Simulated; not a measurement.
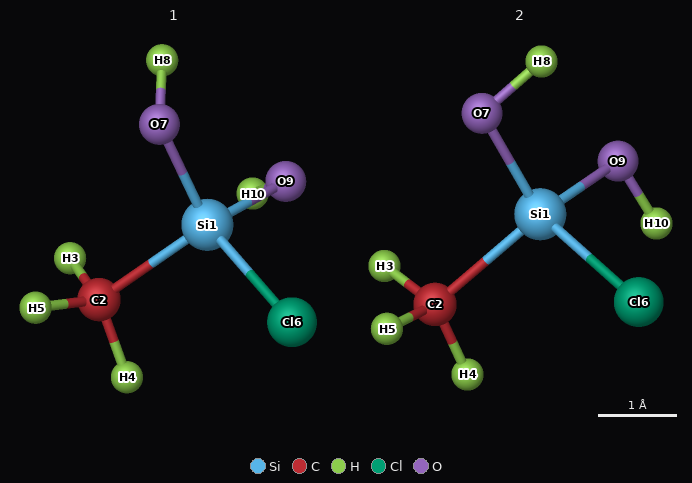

Two geometries of CH₅ClO₂Si, drawn at one scale. One is the start of a relaxation, the other its converged end. Style: ball-and-stick. Shown from a free direction.

Computed with RKS BLYP-D4/STO-3G. Settings: no spin polarisation; force threshold 0.02 eV/Å; at most 40 steps.

Q: Which geometry has the lower energy?

A: Structure 2 is the relaxed one. The run prepares the start of a later molecular dynamics calculation, from a guessed geometry. Over 13 geometry steps the energy falls by 42.9 kJ/mol. Largest force component: 1.8 eV/Å at the start, 0.01 eV/Å at the end. H10 moves most after the best rigid fit: 0.89 Å. Largest moves by element: H 0.89 Å, O 0.42 Å, Cl 0.32 Å, Si 0.29 Å, C 0.14 Å. Some distances before and after: Si1–O9 1.679 → 1.718 Å, Si1–Cl6 2.130 → 2.169 Å, O7–H8 1.010 → 1.038 Å, Si1–O7 1.679 → 1.707 Å. Among the angles between lasting bonds that change: C2–Si1–O9 109.5° → 117.1°, Si1–O7–H8 109.5° → 104.4°, Si1–O9–H10 109.5° → 104.7°. Among other motions, groups turn about Si1–O9 by about 75°, Si1–O7 by about 70°.

Limits of the set-up: STO-3G is a minimal basis, so the numbers are rough.

Timing: the BLYP-D4/STO-3G relaxation behind this (10 atoms in its input) needed 15 s of wall time on one thread of AMD EPYC 9R45 (Zen 5), with a peak memory of 0.17 GiB. Command: `dft run input.yaml --threads 1 --pin off --max-ram 2048MiB --backend cpu --events-out ev --progress --plain --runs-dir out`. The host was shared, so the time is rough. The program was a development build.
